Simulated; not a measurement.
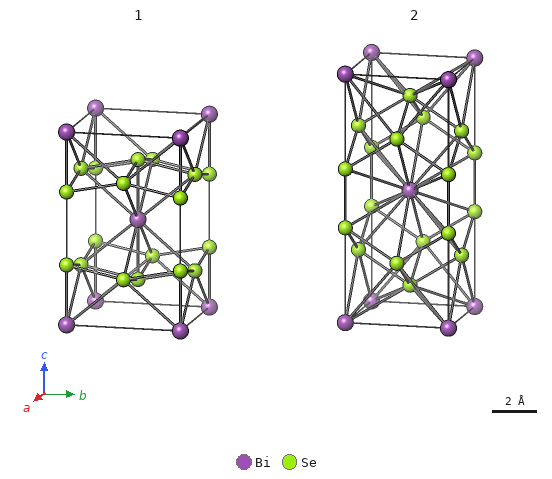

Two geometries of a crystal of BiSe4 (a generated structure, set up in I4/mmm) (coarse preliminary run), drawn at one scale. One is the start of a relaxation, the other its converged end. The picture is a ball-and-stick view of the conventional cell (2 times the calculation's cell), seen slightly off an axis. Lengths and directions refer to the drawn axes.

All numbers below come from an electronic-structure code, DFT PBE, scalar-relativistic, plane waves, PAW. Settings: plane-wave cutoff 420 eV; k-point mesh 6 × 6 × 6; occupations gaussian; smearing width 0.1 eV; no spin polarisation; cell and atoms relaxed; force threshold 0.04 eV/Å; at most 70 steps.

### Which geometry has the lower energy?

Structure 1 is the relaxed one. Over 12 accepted moves (13 points after the start) the energy falls by 420 meV per atom. Largest force component: 0.043 eV/Å at the start, 0.013 eV/Å at the end. Pressure: −5.38 GPa at the start and −0.05 GPa at the end. At 1 point the geometry stayed and the basis and grid were re-selected for the new cell (energy shift of 0.3 meV per atom at most each time). The largest moves relative to the cell, 0.65 Å, are those of Se atoms. Bi stays in place. The drawn cell changes as follows: a = b 4.950 → 5.461 Å (+10.3 %), c 11.820 → 9.173 Å (−22.4 %); the volume changes by −5.5 %. Among the contacts that change: Bi–Se 4.511 → 2.849 Å, Se–Se 2.797 → 3.475 Å, Bi–Se 3.769 → 4.234 Å, Bi–Se 3.854 → 3.566 Å. Among the angles between lasting bonds that change: Se–Se–Se 115.7° → 157.0°, Se–Se–Se 106.5° → 92.3°, Se–Se–Se 73.5° → 87.7°. The space group stays I4/mmm (No. 139).

Limits of the set-up: without a dispersion correction the spacing of layers or molecules that only dispersion holds together is unreliable.

Timing: the PBE cell relaxation behind this (5 atoms in its input) took 6.5 min on one thread of Intel Xeon at 2.5 GHz (Skylake/Cascade Lake), with a peak memory of 0.56 GiB. Command: `dft run input.yaml --threads 1 --pin off --max-ram 2560MiB --backend cpu --events-out ev --progress --plain --runs-dir out`. The host was shared, so the time is rough. The program was a development build.
